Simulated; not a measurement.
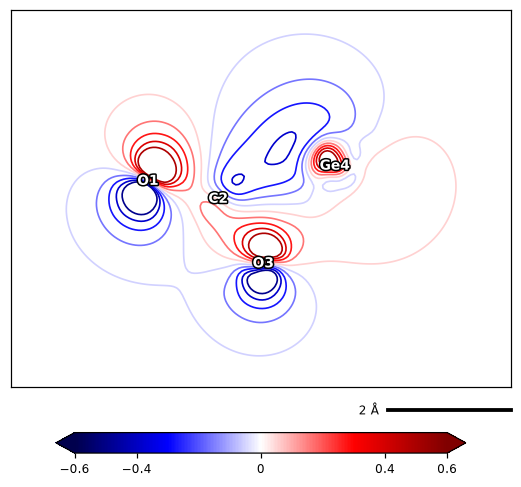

Figure. CH$_{2}$GeO$_{2}$. The HOMO on the plane of atoms O3, C2 and Ge4 (values in Å⁻³ᐟ²; the overall sign is arbitrary).

Geometry: PBE0-D4/def2-TZVP.

These are results of an electronic-structure code, RKS PBE0-D4/def2-TZVPP, not measurements.

```json
{"atom": "O", "x (Å)": "1.4299", "y (Å)": "-1.5524", "z (Å)": "0.9754"}
{"atom": "C", "x (Å)": "0.5970", "y (Å)": "-0.9287", "z (Å)": "0.4243"}
{"atom": "O", "x (Å)": "-0.5012", "y (Å)": "-1.1191", "z (Å)": "-0.2134"}
{"atom": "Ge", "x (Å)": "-0.1270", "y (Å)": "0.8147", "z (Å)": "-0.1599"}
{"atom": "H", "x (Å)": "-0.0298", "y (Å)": "1.2653", "z (Å)": "-1.6247"}
{"atom": "H", "x (Å)": "-1.3269", "y (Å)": "1.4561", "z (Å)": "0.5520"}
```

Question: What is the character of this orbital?

Answer: Its weight (Hirshfeld) is mainly on Ge4 (about 35 %), O1 (about 25 %), O3 (about 15 %) and C2 (about 15 %). Its energy is −7.37 eV.

The PBE0-D4/def2-TZVPP single point behind this (6 atoms in its input) took 6 s of wall time on 2 threads of Intel Xeon at 2.5 GHz. Launch command: `dft run in.yaml --threads 2 --pin off --events-out ev --progress --plain --max-ram 4352MiB`. The host was shared with other jobs. The program was a development build.
